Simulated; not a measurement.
The calculation's input:

```
crystal:
  periodic: [false, false, false]
  atoms:
    - symbol: C
      position_ang: [-0.490743, 0.347334, -0.568252]
    - symbol: Al
      position_ang: [0.848553, 0.618223, 0.986420]
    - symbol: Ga
      position_ang: [1.553875, -0.737781, -1.250989]
    - symbol: P
      position_ang: [-0.714468, -0.326578, -2.108766]
    - symbol: H
      position_ang: [-1.354679, 0.890809, -0.107269]
    - symbol: H
      position_ang: [1.434031, 2.098037, 1.111520]
    - symbol: H
      position_ang: [0.563409, -0.278694, 2.275812]
basis:
  gaussian:
    orbitals: def2-TZVPD
output: {forces: true, orbitals: {seedname: orbitals}}
hamiltonian:
  xc: {name: PBE0}
```

Run with:

```sh
dft run input.yaml --threads 1 --pin off --max-ram 2610MiB --events-out events.jsonl --progress --plain --runs-dir runs
```

Geometry: BLYP-D3(BJ)/def2-SVP.

Theory: isolated molecule in a Gaussian basis; Kohn-Sham density functional theory, functional PBE0.

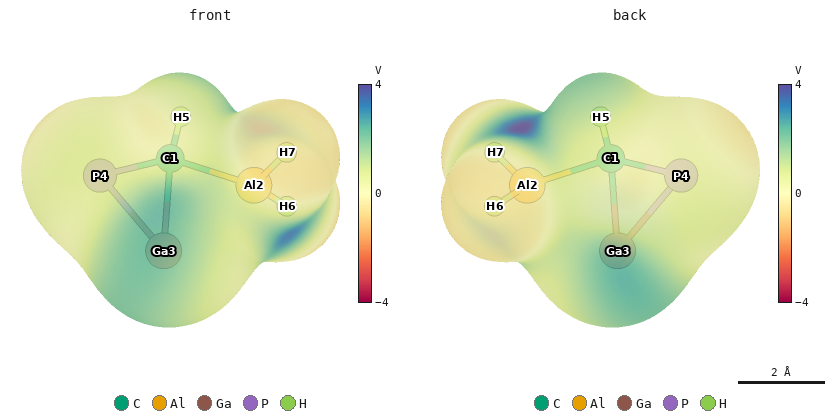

CH$_{3}$AlGaP. The molecular electrostatic potential painted on the density surface at 0.004 e/bohr³, seen from the front and from behind; the colour scale runs from red (negative) to blue (positive).

### Describe the electrostatic potential map.

The most negative region (about −0.5 V, or −12 kcal/mol for a unit charge) lies over H6 and H7, the most positive (about +3.6 V, or +83 kcal/mol for a unit charge) over Al2.

Timing: the run behind this (7 atoms in its input) took 33 s of wall time on one thread of AMD EPYC (Zen 3). The host was shared, and the program was a development build.
